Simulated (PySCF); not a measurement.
```xyz
17

C     3.3431   -1.3214   -0.0967
C     2.0837   -0.8682   -0.0119
C     1.7305    0.5263    0.1970
C     0.4796    1.0051    0.2993
C    -0.7826    0.2006    0.2235
O    -1.8891    1.0611    0.3168
Si   -3.4626    0.5207    0.3816
H     4.1969   -0.6419   -0.0105
H     3.5614   -2.3801   -0.2541
H     1.2621   -1.5882   -0.1038
H     2.5643    1.2320    0.2771
H     0.3173    2.0754    0.4593
H    -0.8153   -0.3723   -0.7258
H    -0.8019   -0.5511    1.0401
H    -3.8156   -0.2455   -0.8556
H    -4.3188    1.7302    0.5006
H    -3.6639   -0.3788    1.5616
```

Geometry: PBE0-D3(BJ)/def2-SVP.

Method: PBE0/pcSseg-1, SCF density, gas phase, non-relativistic in PySCF 2.14.0.

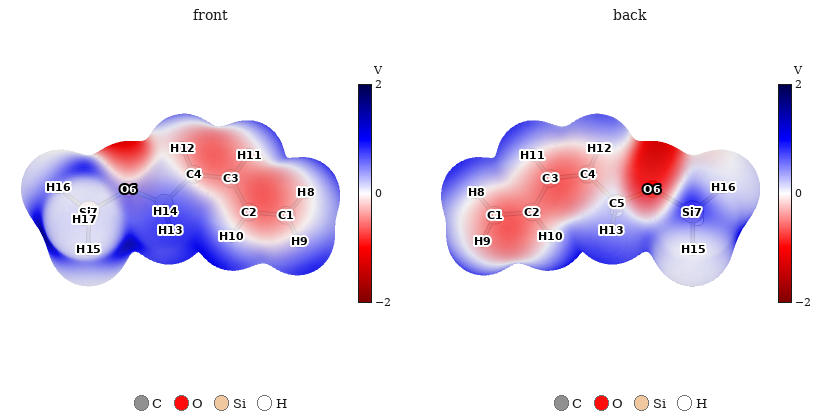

C5H10OSi (SMILES C=C/C=C\CO[SiH3]). The electrostatic potential painted on the density surface at 0.002 e/bohr³, seen from the front and from behind; red is negative and blue positive.

> Describe the electrostatic potential map.

The most negative region (about −1.2 V) lies over O6, the most positive (about +1.5 V) over Si7. O6 is a likely acceptor of a hydrogen bond.

Run time: the PBE0/pcSseg-1 NMR shielding run behind this (17 atoms in its input) took 26 s of wall time on one thread of Arm Neoverse V2, with a peak memory of 0.99 GiB. The host was shared with other jobs, which can slow a run.
